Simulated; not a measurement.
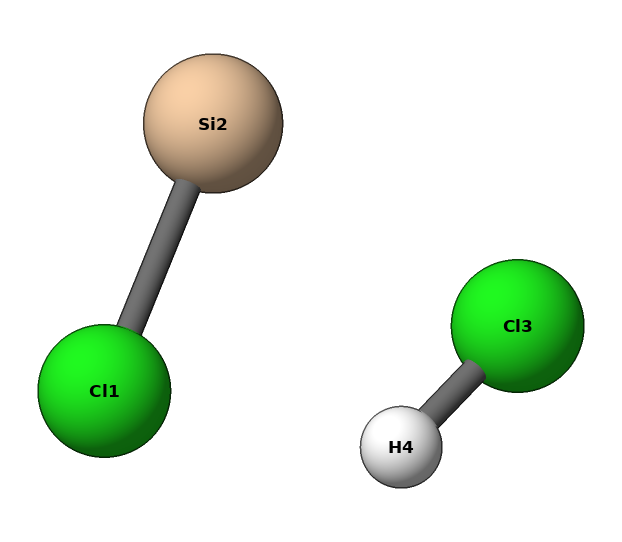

The questions are on Mulliken charges. Charge 0, doublet. The geometry was computed by an optimisation with PBE-D4/def2-SVP. No frequency run is at hand to confirm it as a minimum. Method: UKS PBE-D4/def2-SVP.

### Which atom carries the highest charge (most positive or least negative)?

H4 (0.17 e).

### And the lowest?

Cl1 (−0.27 e).

List the Mulliken charges.

```tsv
atom	value (e)
Cl1	−0.27
Si2	0.16
Cl3	−0.06
H4	0.17
```

Mulliken values depend strongly on the basis set and can even reverse the polarity of a bond.

Cost: the run behind this (4 atoms in its input) needed 14 s of wall time on 2 threads of Arm Neoverse V2. The host was shared, and the program was a development build.
